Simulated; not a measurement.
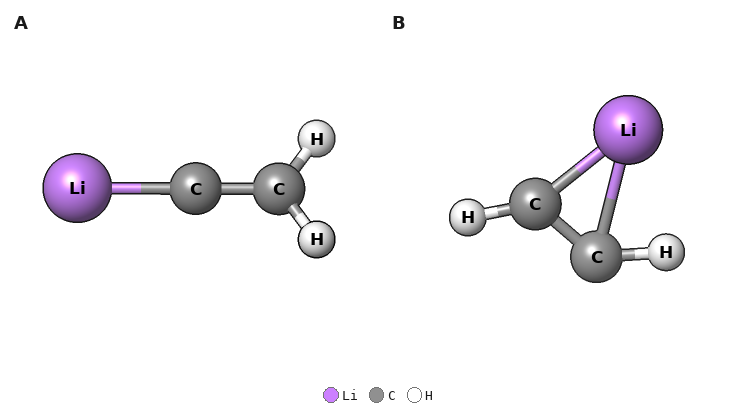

2 stationary structures of one formula. State: neutral, doublet. Geometries: PBE0-D4/def2-TZVP. Electronic energies: UHF-CCSD(T) (frozen core)/def2-TZVPP, without zero-point energy. No frequency run is at hand to confirm each as a minimum.

Which structure is the most stable?

A is lowest (C2v); B lies 5.4 kcal/mol above it (Cs).

Give E(B) − E(A) in kcal/mol at these levels too: r2SCAN-D4/def2-TZVPP; PBE-D4/def2-TZVPP; PBE0-D4/def2-TZVPP; UHF-CCSD(T) (frozen core)/def2-TZVPP; PBE0-D4/def2-TZVP; B3LYP-D4/def2-TZVPP; ωB97M-V/def2-TZVPP.

```json
{"level": "r2SCAN-D4/def2-TZVPP", "E(B) − E(A) (kcal/mol)": "+5.2"}
{"level": "PBE-D4/def2-TZVPP", "E(B) − E(A) (kcal/mol)": "+3.1"}
{"level": "PBE0-D4/def2-TZVPP", "E(B) − E(A) (kcal/mol)": "+5.3"}
{"level": "UHF-CCSD(T) (frozen core)/def2-TZVPP", "E(B) − E(A) (kcal/mol)": "+5.4"}
{"level": "PBE0-D4/def2-TZVP", "E(B) − E(A) (kcal/mol)": "+5.8"}
{"level": "B3LYP-D4/def2-TZVPP", "E(B) − E(A) (kcal/mol)": "+5.7"}
{"level": "ωB97M-V/def2-TZVPP", "E(B) − E(A) (kcal/mol)": "+6.2"}
```

The determinant isn't a pure spin state (⟨S²⟩ up to 0.88).

Run times: 14 timed runs behind this (inputs of 5 atoms) took 0.6 to 4.2 s of wall time each (median 1.3 s), on 2 threads of AMD EPYC 9R45. Among them: B3LYP-D4/def2-TZVPP (2 runs), 0.6 to 0.75 s each; CCSD(T)/def2-TZVPP (2 runs), 4.1 to 4.2 s each. Each time covers all that its run computed. The hosts were shared, and the program was a development build.
